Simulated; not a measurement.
# Simulated STM of Au(100)-p(2x2)-Co, hollow site, part 3 of 4

Wanted: filled- and empty-state images of Au(100)-p(2x2)-Co, hollow site.

Plane-wave DFT, PBE, built-in PAW (the session's first sound run).

So far, work function, upper face (eV): step 2 (relaxing the slab) 4.19.

## 3. Images and spectra (continued)

Level of this step: plane-wave DFT, PBE, built-in PAW; Tersoff-Hamann images.

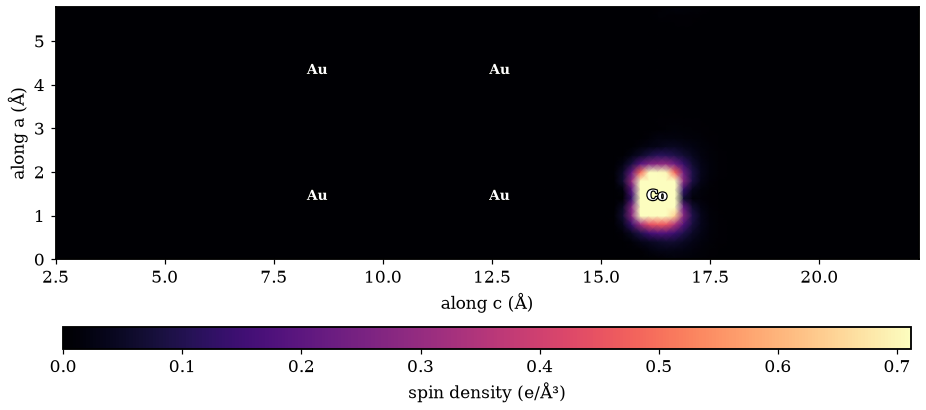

Spin density in the ca plane at fractional y = 0.250, with atoms of Au and Co within 0.2 Å of it. The far vacuum is left out of the map.

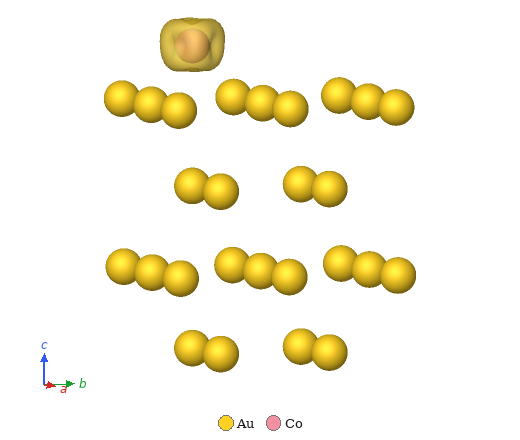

Surface of spin density = 0.18 e/Å³, which holds about 70 % of the integral of its size.

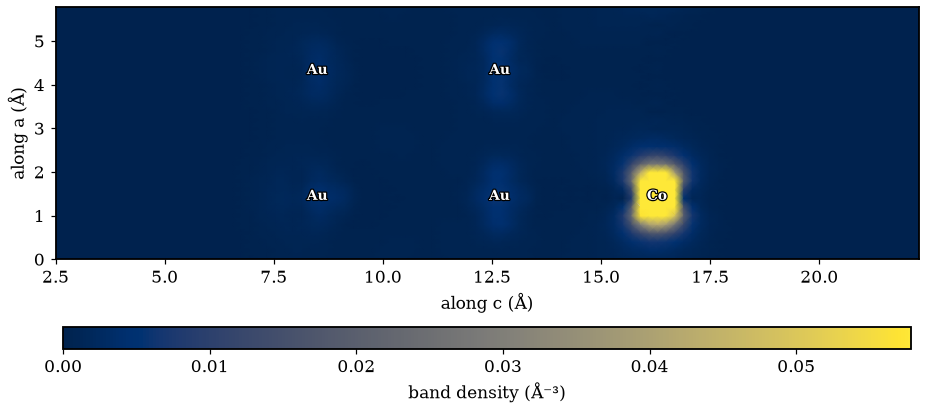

Band density in the ca plane at fractional y = 0.250, with atoms of Au and Co within 0.2 Å of it. The far vacuum is left out of the map.

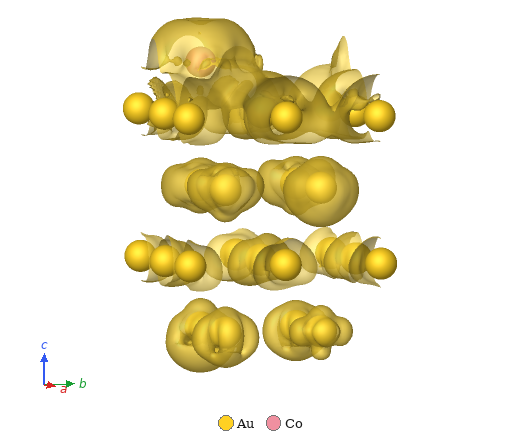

Surface of band density = 8.6e-4 Å⁻³, which holds about 70 % of the integral of its size.

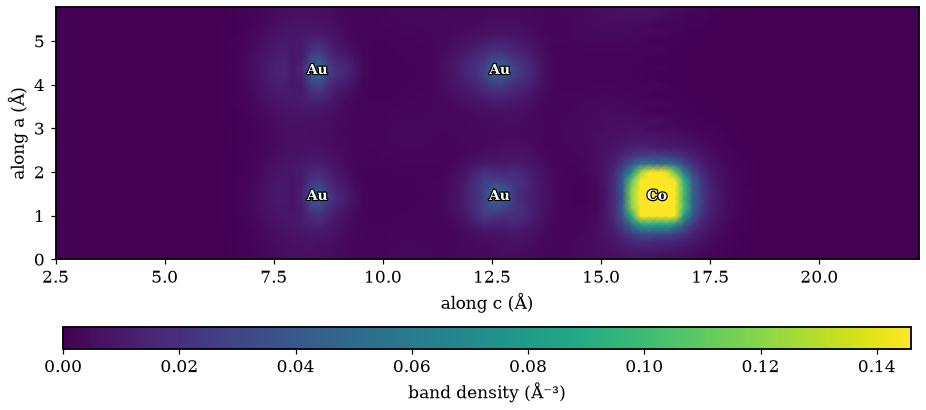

Band density in the ca plane at fractional y = 0.250, with atoms of Au and Co within 0.2 Å of it. The far vacuum is left out of the map.

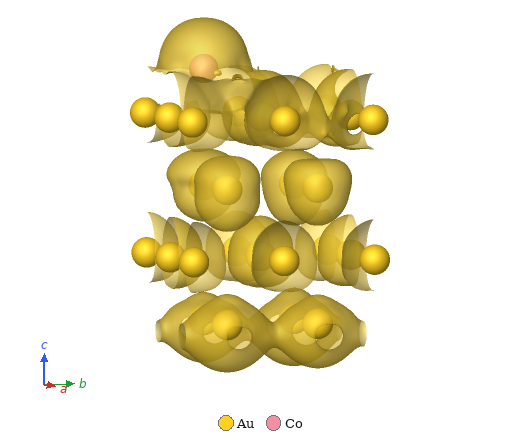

Surface of band density = 0.0053 Å⁻³, which holds about 70 % of the integral of its size.

By hand: a state at energy E under a flat barrier decays with κ = 0.512 √(barrier in eV) Å⁻¹. For the window at +0.05 V the mean barrier is 4.18 − (+0.03) = 4.16 eV, so κ = 1.04 Å⁻¹ for states at the zone centre; the fit gives 1.10 Å⁻¹. It is larger, as for states with momentum along the surface, which decay faster.

Over the biases and setpoints the corrugation runs from 0.33 to 1.5 Å.

## 4. The same run with other settings

A run with a changed input: it repeats the earlier run that gave the images with kpoints.mp_grid.grid from [10, 10, 1] to [3, 3, 1]; its output block differs too.

The input, input.yaml:

```yaml
crystal:
  lattice:
    - [5.7699913345, 0.0, 0.0]
    - [0.0, 5.7699913345, 0.0]
    - [0.0, 0.0, 24.8455074616]
  atoms:
    - { symbol: Au, position: [0.25, 0.25, 0.3421141634] }
    - { symbol: Au, position: [0.25, 0.75, 0.3421141634] }
    - { symbol: Au, position: [0.75, 0.25, 0.3421141634] }
    - { symbol: Au, position: [0.75, 0.75, 0.3421141634] }
    - { symbol: Au, position: [0.0, 0.0, 0.4242215626] }
    - { symbol: Au, position: [0.0, 0.5, 0.4242215626] }
    - { symbol: Au, position: [0.5, 0.0, 0.4242215626] }
    - { symbol: Au, position: [0.5, 0.5, 0.4242215626] }
    - { symbol: Au, position: [0.25, 0.25, 0.5101381399] }
    - { symbol: Au, position: [0.25, 0.75, 0.5103261482] }
    - { symbol: Au, position: [0.75, 0.25, 0.5103261482] }
    - { symbol: Au, position: [0.75, 0.75, 0.5114300941] }
    - { symbol: Au, position: [-0.0066487556, -0.0066487556, 0.5981324817] }
    - { symbol: Au, position: [-0.0066487556, 0.5066487556, 0.5981324817] }
    - { symbol: Au, position: [0.5066487556, -0.0066487556, 0.5981324817] }
    - { symbol: Au, position: [0.5066487556, 0.5066487556, 0.5981324817] }
    - { symbol: Co, position: [0.25, 0.25, 0.6552060996], spin: 2.0 }
magnetization:
  spin_polarized: true
kpoints:
  mp_grid: { grid: [3, 3, 1] }
hamiltonian:
  xc: pbe
scf:
  occupations: { method: fermi_dirac, width: 0.05 }
  convergence: { dr2_threshold: 1.0e-09 }
  n_extra_bands: 33
efield:
  axis: 3
  dipole_correction: true
  ramp_position: 0.97
  ramp_width: 0.06
output:
  band_densities: [{ e_range: [-0.4, 0] }, { e_range: [0, 0.4] }]
  write_potential: true
  write_density: true
  volumetric_format: npy
```

Run with:

```sh
dft run input.yaml --threads 4 --pin off --max-ram 12288MiB --backend cpu --events-out ev --progress --plain --runs-dir out
```

Numbers of over 12 decimals in the logs are rounded to 6 here.

The log of the run:

```text
[...]
Crystal: 17 atoms, lattice volume = 827.177 Å³
Basis set: ecut = 420 eV, 16279 PW (Γ)
Bands: 194, of which v1, the nominal top of the filled ones, is band 161 counted from 1 (160 counted from 0)
Symmetry: 8 space group operations
k-points: 3 of 9
[...]
Starting moments: Σ|m| = 2 μB on 1 of 17 sites
[...]
SCF iter   1: F=—  HF=-215512.428321 eV  |F-HF|=—  |Δ(HF+E_count)|=         —  Δρ=2.43e-2 (↑2.30e-2 ↓2.43e-2)  dr2=2.75e1  dr2_m=3.31e-2  M=1.972 μB ∫|m|=2.149 μB  β_m=1.00  ethr=3.10e-3  p=-0.000 e·Å  D=-1.97e-6 V/Å  ΔV_dip=0.00 eV  dr2_dipole=9.61e-1  V_vac-E_F(+/−)=4.31/4.31 eV  ⟨swp⟩=7.7  Hψ=4938  notcnv=0  defer=14
[...]
SCF iter  18: F=-215509.772684 eV  HF=-215509.772684 eV  |F-HF|=3.49e-10  |Δ(HF+E_count)|=  6.69e-10  Δρ=2.18e-7 (↑4.56e-8 ↓2.18e-7)  dr2=4.95e-10  dr2_m=1.19e-10  M=2.608 μB ∫|m|=2.835 μB  ethr=1.00e-12  p=0.158 e·Å  D=3.46e-2 V/Å  ΔV_dip=-0.86 eV  dr2_dipole=8.13e-11  V_vac-E_F(+/−)=4.27/5.13 eV  ⟨swp⟩=15.0  Hψ=5207  notcnv=0
SCF 1 converged in 18 iterations: F = -215509.772684 eV  dr2 = 4.95e-10
[...]
Symmetry: 4 space group operations
k-points: 4 of 9
[...]
SCF iter  10: F=-215509.797410 eV  HF=-215509.797410 eV  |F-HF|=3.78e-10  |Δ(HF+E_count)|=  3.49e-10  Δρ=3.50e-8 (↑9.01e-9 ↓3.50e-8)  dr2=2.15e-11  dr2_m=1.44e-12  M=2.562 μB ∫|m|=2.762 μB  ethr=1.00e-12  p=0.151 e·Å  D=3.31e-2 V/Å  ΔV_dip=-0.82 eV  dr2_dipole=4.39e-12  V_vac-E_F(+/−)=4.32/5.14 eV  ⟨swp⟩=1.0  Hψ=3136  notcnv=0
SCF 2 converged in 10 iterations: F = -215509.797410 eV  dr2 = 2.15e-11
[...]
SCF iter   2: F=-215509.797410 eV  HF=-215509.797410 eV  |F-HF|=2.04e-10  |Δ(HF+E_count)|=  4.95e-10  Δρ=2.02e-8 (↑2.02e-8 ↓1.49e-8)  dr2=1.60e-11  dr2_m=7.02e-14  M=2.562 μB ∫|m|=2.762 μB  ethr=1.00e-12  p=0.151 e·Å  D=3.31e-2 V/Å  ΔV_dip=-0.82 eV  dr2_dipole=3.80e-12  V_vac-E_F(+/−)=4.32/5.14 eV  ⟨swp⟩=7.0  Hψ=3739  notcnv=0
SCF 3 converged in 2 iterations: F = -215509.797410 eV  dr2 = 1.60e-11
Symmetry: 2 space group operations
k-points: 4 of 9 (time reversal used)
[...]
SCF iter   4: F=—  HF=-215509.797425 eV  |F-HF|=—  |Δ(HF+E_count)|=   1.04e-4  Δρ=1.74e-4 (↑2.34e-5 ↓1.74e-4)  dr2=4.86e-4  dr2_m=4.54e-5  M=2.567 μB ∫|m|=2.767 μB  ethr=3.12e-7  p=0.151 e·Å  D=3.31e-2 V/Å  ΔV_dip=-0.82 eV  dr2_dipole=5.82e-5  V_vac-E_F(+/−)=4.32/5.14 eV  ⟨swp⟩=1.0  Hψ=3139  notcnv=0
an SCF from an earlier converged SCF that another search, or another magnetic order, replaced, along what its orbitals showed of its open shells (or to have them read), with 6 of the crystal's symmetry operations given up (4 k-points in place of 3), reached no lower state that the run goes on to. This is no proof of a minimum
[...]
SCF iter   4: F=—  HF=-215509.801106 eV  |F-HF|=—  |Δ(HF+E_count)|=   4.96e-1  Δρ=3.09e-3 (↑7.38e-4 ↓3.09e-3)  dr2=1.24e-1  dr2_m=1.12e-2  M=2.488 μB ∫|m|=2.677 μB  ethr=3.12e-7  p=0.161 e·Å  D=3.52e-2 V/Å  ΔV_dip=-0.88 eV  dr2_dipole=1.32e-2  V_vac-E_F(+/−)=4.33/5.20 eV  ⟨swp⟩=1.0  Hψ=5893  notcnv=0
an SCF along what the orbitals of the run's state read of its open shells (or to have them read: on a GPU, or by another smearing), with 6 of the crystal's symmetry operations given up (4 k-points in place of 3), reached no lower state that the run goes on to. This is no proof of a minimum
[...]
SCF converged after 2 iterations
Magnetization: 2.5622 μB (161.7811 up, 159.2189 down)
Absolute magnetization: 2.7681 μB (∫|ρ↑−ρ↓|, with the PAW one-centre terms)
[...]
Per-site moments (μB) at R_I (Å): [(0.015265, 1.190061), (0.011531, 1.190061), (0.00829837, 1.190061), (0.016371, 1.190061), (0.011997, 1.190061), (0.011997, 1.190061), (0.011997, 1.190061), (0.011997, 1.190061), (0.010971, 1.190062), (0.000913547, 1.190062), (-0.000584079, 1.190062), (0.00466332, 1.190114), (0.031425, 1.043282), (0.031425, 1.043282), (0.031425, 1.043282), (0.031425, 1.043282), (2.074549, 1.043282)]
Free energy (F): -215509.797410 eV
[...]
Internal energy: -215509.722431 eV  (E = F + TS)
E sigma→0 (E₀):  -215509.759921 eV
Entropy (-TS):   -0.074979 eV (-4.411 meV/atom)
Fermi energy:    3.917453 eV
Dipole field:    D = 0.033098 V/Å  (p = 0.151300 e·Å, saw-weighted, corrected)
Work function:   Φ+ = 4.3162 eV   Φ− = 5.1385 eV
[...]
--- Band table (eV; the first three rows and the last of 8) ---
  k-point 0 ↑: bands = [... 157 lower, 3.6728, 3.6856, 3.6886, 3.7591, 3.8387, 4.0327, 4.0333, 4.2126, ... 29 higher]
  k-point 1 ↑: bands = [... 157 lower, 2.6040, 2.9733, 3.7177, 4.2268, 4.2942, 4.9313, 5.0332, 5.1060, ... 29 higher]
  k-point 2 ↑: bands = [... 157 lower, 2.5988, 2.9749, 3.7132, 4.2224, 4.2955, 4.9455, 5.0304, 5.1051, ... 29 higher]
  k-point 3 ↓: bands = [... 157 lower, 3.4030, 3.5924, 3.7091, 3.9518, 4.1016, 4.3621, 4.6244, 4.7037, ... 29 higher]
--- Band densities, each state counted as filled ---
  window                                       electrons  max residual (eV)  cut levels
  e_range: [-0.4, 0]                 2.333333 + 2.111111             2.5e-6           0
  e_range: [0, 0.4]                  1.222222 + 2.444444             2.9e-6           0
```

Run time: 17 min. Hardware: 4 threads of Arm Neoverse V1, shared host; peak memory 4.3 GiB.

```
                                                   quantity  this run  earlier run  difference
                             work function, upper face (eV)     4.316        4.181        0.14
                             work function, lower face (eV)     5.139        5.077       0.062
                              dipole along the normal (e·Å)    0.1513       0.1648      -0.013
                                          total moment (μB)     2.562        2.238        0.32
                             decay constant at -0.4 V (Å⁻¹)     1.147        1.121       0.026
               corrugation at -0.4 V, setpoint from 3 Å (Å)     1.385        1.386     -0.0010
corrugation at -0.4 V, setpoint from 3 Å, polarised tip (Å)     1.319        1.265       0.054
                             decay constant at +0.4 V (Å⁻¹)     1.106        1.093       0.013
               corrugation at +0.4 V, setpoint from 3 Å (Å)     1.221        1.145       0.076
```

What moves beyond 0.01 in its unit (for the dipole 0.5 % and 5e-5 e·Å, for corrugations under 0.1 Å a tenth of their size): dipole along the normal (-0.0135 e·Å), total moment (+0.324 μB), work function, upper face (+0.135 eV), corrugation at +0.4 V, setpoint from 3 Å (+0.0764 Å) and work function, lower face (+0.062 eV), among others.

The change shows in the results, which are not taken further.

(Continued in part 4 of 4.)

[Logs are printed without paths, hosts, clocks, repeated set-up lines and the standing remarks that a program may print on its own settings, such as how far it seeks lower states.]

[Hosts, paths, dates, database ids (printed as entryN), source tags and the programs' standing remarks are cut or masked in the printed files.]
